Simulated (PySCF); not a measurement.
## Electronic structure of C6H13FOSi2 in real space

The calculation's input:

```
{"job": {"kind": "nmr", "xc": "PBE0", "basis": "pcSseg-1"}, "charge": 0, "multiplicity": 1}
C     -3.081514     1.863096     0.869367
C     -2.112587     1.013651     1.172414
Si    -0.823902     0.383950    -0.042818
C     -0.494928    -1.518498     0.173598
C     -1.117908    -2.449351    -0.844865
F     -2.494028    -2.360313    -0.809148
C      1.048103    -1.558127     0.138287
Si     1.437252     0.279537     0.500772
O      2.570862     0.733907    -0.572738
C      3.163960     1.984818    -0.722637
H     -3.810253     2.201605     1.590186
H     -3.193812     2.257252    -0.127376
H     -2.049626     0.647023     2.190037
H     -1.265927     0.712287    -1.411028
H     -0.836260    -1.837847     1.163263
H     -0.872687    -3.501938    -0.654839
H     -0.819078    -2.182615    -1.864370
H      1.453073    -2.291855     0.831794
H      1.389959    -1.843697    -0.856842
H      1.924015     0.546109     1.865613
H      3.952172     1.898931    -1.471035
H      2.430417     2.723623    -1.054842
H      3.597945     2.325435     0.220224
```

Launched as:

```sh
OMP_NUM_THREADS=1 python probes_run.py task.json out
```

Geometry: GFN2-xTB.

Theory: PBE0/pcSseg-1, SCF density, gas phase, non-relativistic (PySCF).

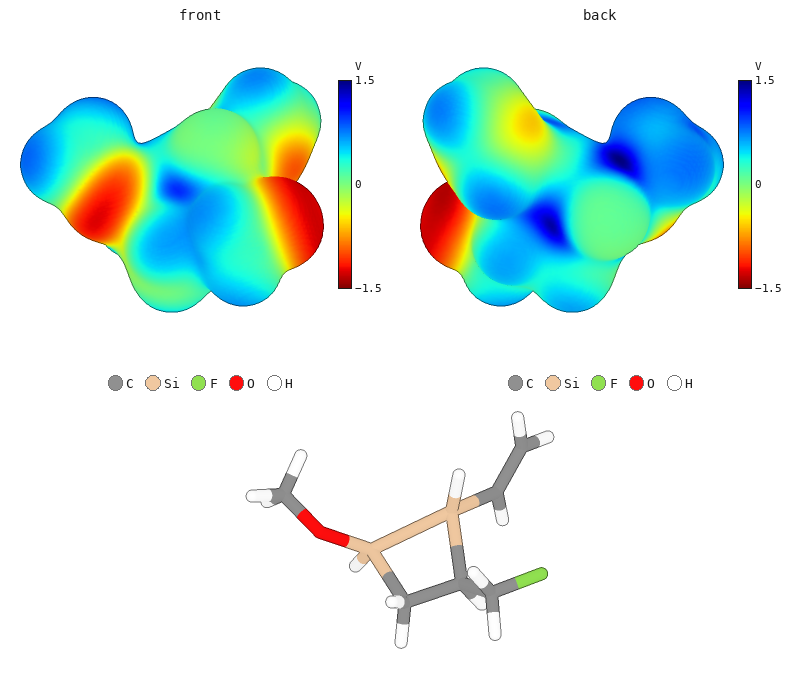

Figure 1. The molecular electrostatic potential painted on the density surface at 0.002 e/bohr³, seen from the front and from behind; the colour scale runs from red (negative) to blue (positive). The bare structure is drawn below in the same view.

> Where is the surface potential most negative and most positive?

The most negative region (about −1.3 V, or −30 kcal/mol for a unit charge) lies over F6, the most positive (about +1.3 V, or +30 kcal/mol for a unit charge) over Si8.

> How polar is the molecule by this calculation?

Its dipole moment is 2.41 D.

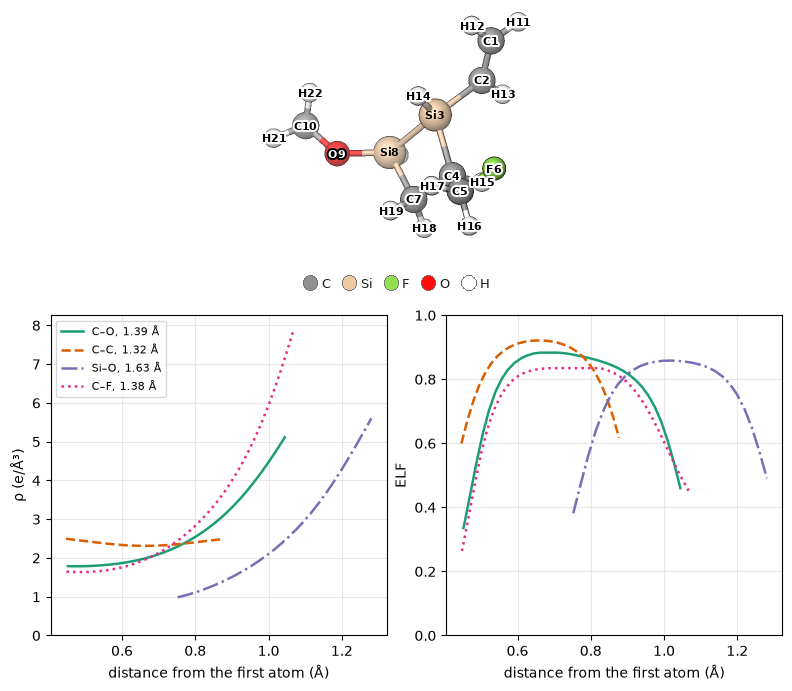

Figure 2. Electron density and ELF along straight lines between neighbouring atoms. The curves leave out the atomic cores. The structure is drawn too.

> What can be read from the curves?

C–O (1.39 Å): ρ is about 2.1 e/Å³ halfway, with its minimum of 1.8 e/Å³ about 0.5 Å from C; the ELF peaks at about 0.90 between the atoms: a shared but strongly polarised pair.
C–C (1.32 Å): the density is about 2.3 e/Å³ at the midpoint; the ELF peaks at about 0.90 between the atoms; a short, multiple covalent bond.
Si–O (1.63 Å): ρ at the midpoint is about 1.2 e/Å³; the ELF peaks at about 0.85 between the atoms (a polar covalent bond).
C–F (1.38 Å): ρ at the midpoint is about 2.1 e/Å³, with its minimum of 1.6 e/Å³ about 0.5 Å from C; the ELF peaks at about 0.85 between the atoms: a shared but strongly polarised pair.

The PBE0/pcSseg-1 NMR shielding run behind this (23 atoms in its input) took 2.5 min (wall time) on one thread of Arm Neoverse N1, with a peak memory of 1.2 GiB. The host was shared with other jobs, which can slow a run.
